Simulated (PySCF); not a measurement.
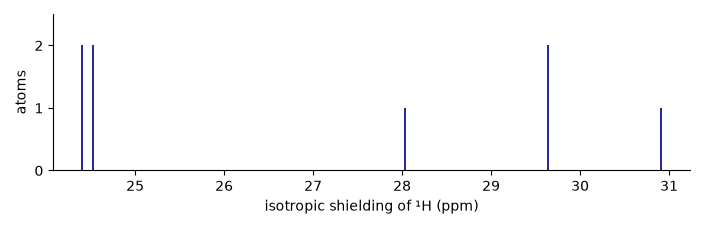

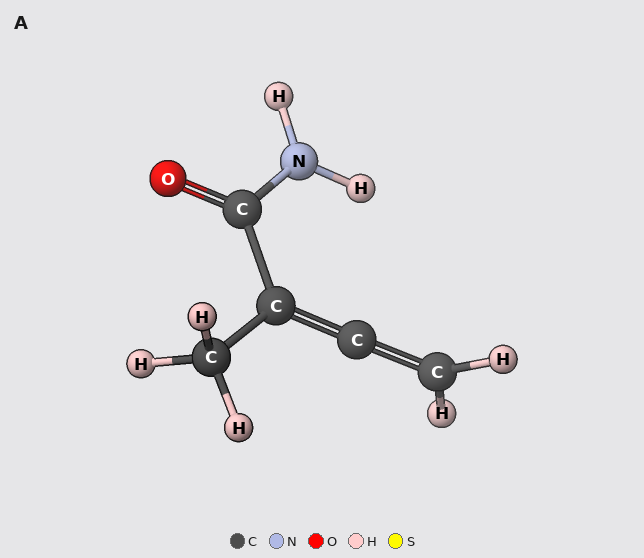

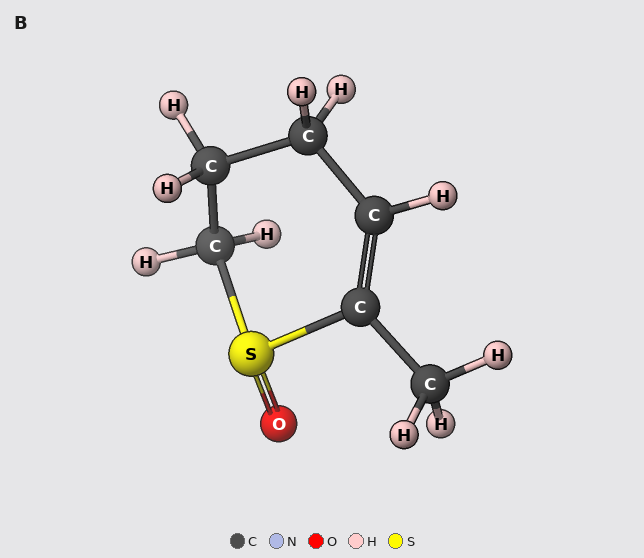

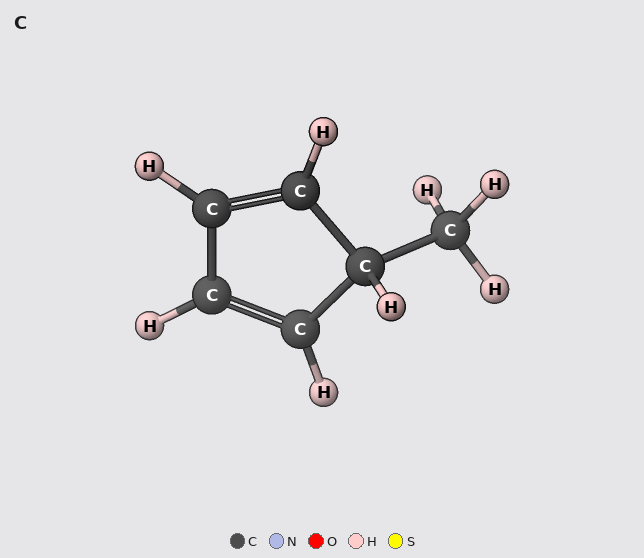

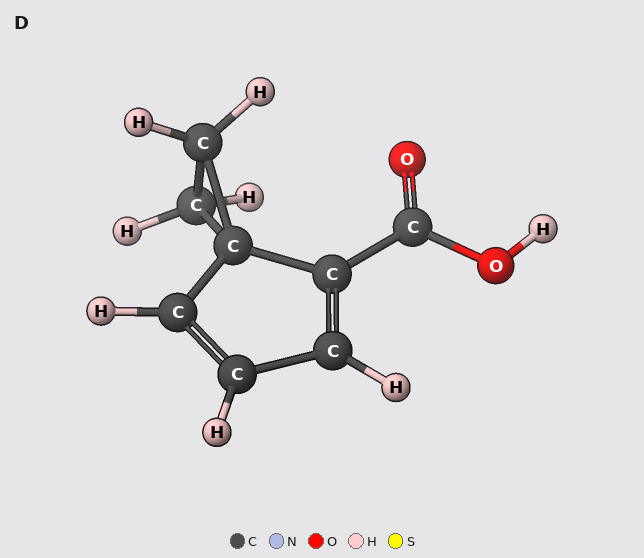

The sticks are computed shieldings of one of the molecules, for one fixed geometry (PBE0-D3(BJ)/def2-SVP) with near-equal lines merged to their mean. Low shielding means a high chemical shift. Method: GIAO PBE0/pcSseg-1 NMR shielding, non-relativistic, IEF-PCM acetonitrile (PySCF 2.14.0).

Question: Which molecule gives this pattern?

Answer: C, `CC1C=CC=C1`. Its 8 H atoms give lines at 24.40 (2 atoms), 24.52 (2 atoms), 28.04, 29.64 (2 atoms), 30.91 ppm.

Run times: 4 timed runs behind this (PBE0/pcSseg-1 NMR shielding; inputs of 14 to 18 atoms) took 12 to 65 s of wall time each, on one thread of various AMD EPYC and Intel Xeon processors. The hosts were shared with other jobs, which can slow a run.
